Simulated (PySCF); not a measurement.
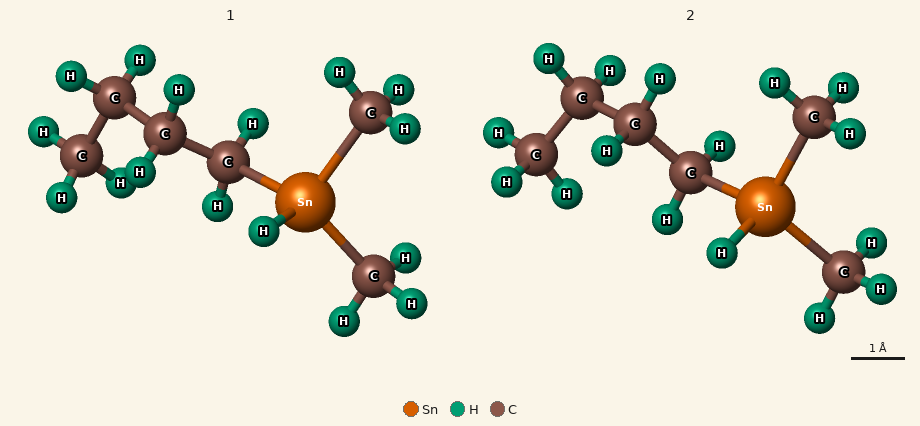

Two geometries of C$_{6}$H$_{16}$Sn, drawn at one scale. One is the start of a relaxation, the other its converged end. Style: ball-and-stick. Shown at a tilt.

All numbers below come from PBE0-D3(BJ)/def2-SVP geometry optimisation, gas phase in PySCF. 

Which of the two is the end point?

Structure 2 is the relaxed one. The start comes from GFN2-xTB. Its atoms were then displaced at random by about 0.03 Å. An H atom moves most after the best rigid fit: 0.59 Å. Largest moves by element: H 0.59 Å, C 0.36 Å, Sn 0.09 Å. Among the contacts that change: C–Sn 2.262 → 2.156 Å, C–H 1.182 → 1.099 Å, C–H 1.029 → 1.099 Å, C–Sn 2.087 → 2.156 Å. Bond angles that change, for instance: H–C–H 100.4° → 108.6°, Sn–C–H 116.8° → 110.3°, C–C–C 108.2° → 114.5°. Among other motions, groups turn about C–Sn by about 25°. After 14 geometry steps the energy has fallen by 23.3 kcal/mol.

The PBE0-D3(BJ)/def2-SVP geometry optimisation behind this (23 atoms in its input) needed 13 min (wall time) on one thread of Intel Xeon at 2.5 GHz, with a peak memory of 0.83 GiB. The host was shared with other jobs.
